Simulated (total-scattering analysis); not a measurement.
# Neighbours in amorphous Cu₅₀Zr₅₀

Amorphous Cu₅₀Zr₅₀ at 300 K, in a periodic box of 600 atoms; classical molecular dynamics, Finnis-Sinclair Cu-Zr potential (Mendelev, file CuZr_mm.eam.fs of the LAMMPS distribution). The density is 7.14 g/cm³. All curves are averages over 8.4 ps. How it was made: 600 atoms placed at random at 6.73 g/cm³, melted at 2870 K for 8 ps, cooled at 50 K/ps. So fast a quench leaves no time for crystals.

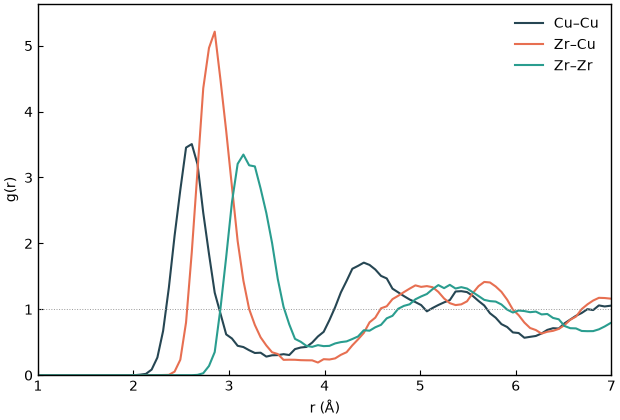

The Cu–Cu curve has its first peak at 2.58 Å and its first minimum at 3.44 Å. Counting up to there gives 4.14 Cu atoms around each Cu. g(r) doesn't fall to zero there (it stays at 0.30), so the count depends somewhat on where the shell is taken to end. At larger r the curves settle towards 1, since the order is only local. Where g is still large at the end of a shell, the count depends much on where that end is set.

```
pair a–b  first peak (Å)  end of the first shell (Å)  g there  b around a  a around b
   Cu–Cu            2.58                        3.44     0.30        4.14        4.14
   Zr–Cu            2.84                        3.90     0.22        7.18        7.18
   Zr–Zr            3.16                        3.90     0.44        7.00        7.00
```

Values given without a source come from calculations.

Measured cost: 57 s on 1 thread of Arm Neoverse V2, shared host (LAMMPS, dynamics of 37306 steps in all, ZrCu, 600 atoms).
